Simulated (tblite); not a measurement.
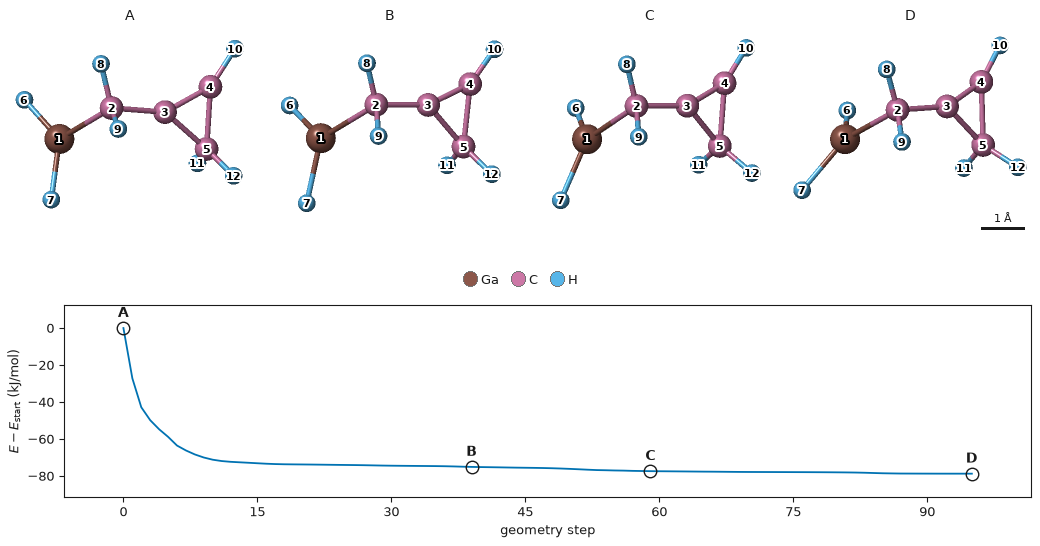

Frames of a relaxation of C4H7Ga, marked on the history of the run. A ball-and-stick model, seen from a free direction.

These are results of tblite 0.8.0, GFN2-xTB geometry optimisation, gas phase, not measurements. 

> What happens along the run?

After 95 geometry steps the energy has fallen by 78.7 kJ/mol. The atom that moves furthest after the best rigid fit is H6 (1.22 Å). By element the largest moves are H 1.22 Å, C 0.27 Å, Ga 0.20 Å. Among the contacts that change: Ga1–H6 1.409 → 1.576 Å, Ga1–H7 1.491 → 1.593 Å, C3–C4 1.357 → 1.306 Å, Ga1–C2 2.020 → 2.065 Å. Among the angles between lasting bonds that change: C2–Ga1–H7 106.2° → 125.6°, H6–Ga1–H7 131.6° → 115.3°, Ga1–C2–H9 123.2° → 109.8°. Among other motions, torsion angles change about Ga1–C2 by about 50°. The run took 0.42 s on 1 thread of Arm Neoverse V1, on a shared host. From step 0 to 39: H6 moves most (0.40 Å), energy −75.1 kJ/mol. From step 39 to 59: H6 moves most (0.65 Å), energy −2.30 kJ/mol. From step 59 to 95: H7 moves most (0.50 Å), energy −1.36 kJ/mol.
